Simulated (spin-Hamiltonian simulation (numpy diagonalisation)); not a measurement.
# An O⁻ hole: resonance fields against angle

Each point is a computed resonance of a hole on one oxygen ion (O⁻) at 9.4 GHz for one direction of the field in the zx plane. Spin S = 1/2; g⊥ = 2.0522 and g∥ = 2.0019. Nuclei are left out.

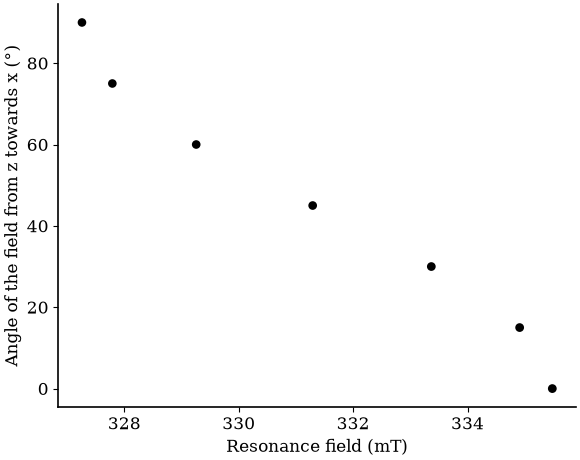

A spin 1/2 has one line at each angle. It sits at 335.5 mT with the field along z and at 327.3 mT along x, which gives g = 2.002 and 2.052 by hν = g μ_B B. In between g follows g² = gz² cos²θ + gx² sin²θ.
